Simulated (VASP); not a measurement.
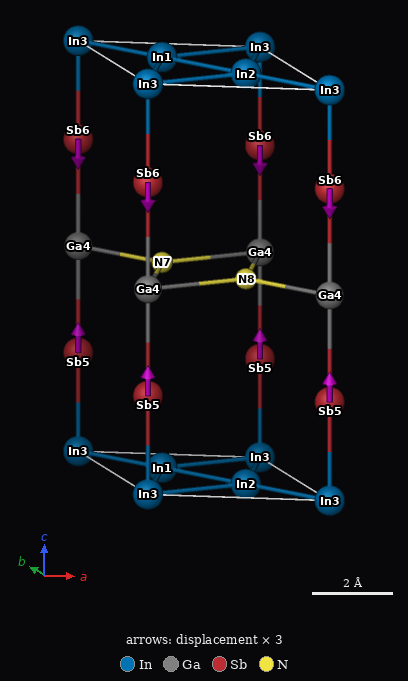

A relaxation of a crystal of In3GaSb2N2 (a generated structure, set up in P6/mmm). The starting structure is drawn; purple arrows show the displacements (the part carried along by the change of the cell is left out), magnified 3 times.

A ball-and-stick model of the cell of the calculation, seen slightly off an axis.

The run lets cell and atoms move.

Computed with VASP 6.6.1, Kohn-Sham DFT of a periodic cell, PBE, VASP PAW PBE potentials, recommended.

Input
```
PREC = Normal
ENCUT = 520
EDIFF = 1E-4
ISMEAR = 0
SIGMA = 0.15
LREAL = F
LASPH = T
NELM = 60
ALGO = Fast
ISIF = 3
LWAVE = F
LCHARG = F
GGA = PE
IBRION = 2
NSW = 24
EDIFFG = -0.08
```

Command:
```bash
cat potpaw_PBE.64/In_d/POTCAR potpaw_PBE.64/Ga_d/POTCAR potpaw_PBE.64/Sb/POTCAR potpaw_PBE.64/N/POTCAR > POTCAR
mpirun -np 1 vasp_std > vasp.out
```

Q: What happened in the run?

A: Over 10 geometry steps the energy falls by 197 meV per atom. The largest force component goes from 2.9 to 0.03 eV/Å. Pressure: 11.26 GPa at the start and −0.15 GPa at the end. The largest moves relative to the cell, 0.27 Å, are those of Sb5 and Sb6. Sb6 goes along −c. N and In and Ga stay in place. The drawn cell changes as follows: a = b 4.603 → 4.926 Å (+7.0 %), c 10.656 → 11.197 Å (+5.1 %); the volume changes by +20.3 %. Some distances before and after: In3–Sb5 2.562 → 2.959 Å, Ga4–N7 2.658 → 2.844 Å, In1–In2 2.658 → 2.844 Å, Ga4–Sb5 2.767 → 2.639 Å. The space group stays P6/mmm (No. 191). The volume changes by over a tenth within one run on a fixed set of plane waves, so the end point should be relaxed again from the new cell.

Timing: the PBE cell relaxation behind this (8 atoms in its input) took 4.7 min (wall time) on one MPI rank of Intel Xeon 6975P-C (Granite Rapids). The host was shared, so the time is rough.
